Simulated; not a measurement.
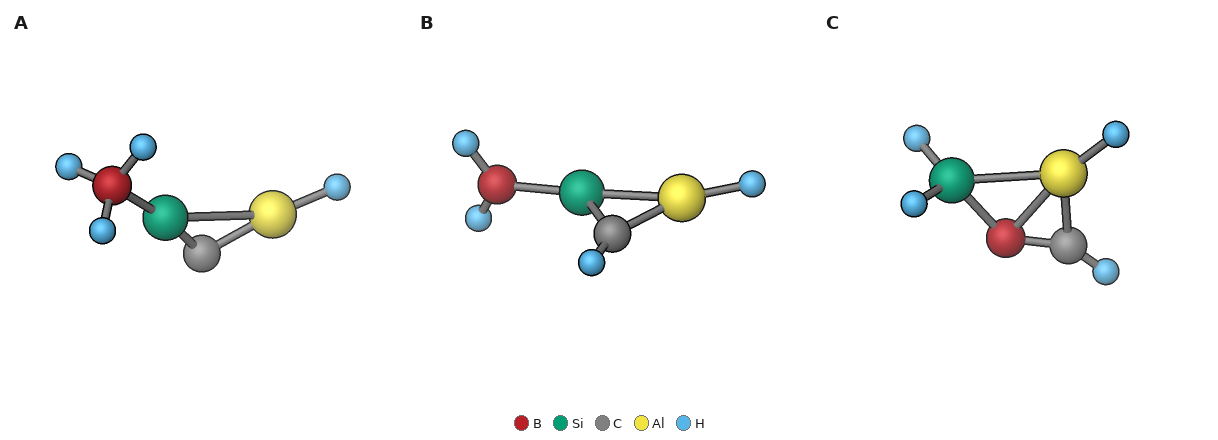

3 stationary structures of one formula. Geometries: PBE0-D4/def2-TZVP. Electronic energies: ωB97M-V/def2-TZVPP, without zero-point energy. No frequency run is at hand to confirm each as a minimum. Each is one conformer, not always the lowest.

**Which is lowest in energy, and by how much?**

C is lowest (Cs); B lies 32.0 kcal/mol above it (Cs), A lies 43.0 kcal/mol above it.

Timing: 3 timed runs behind this (wB97M-V/def2-TZVPP; inputs of 8 atoms) took 12 to 14 s of wall time each, on 2 threads of Arm Neoverse V1. The hosts were shared, so the times are rough. The program was a development build.
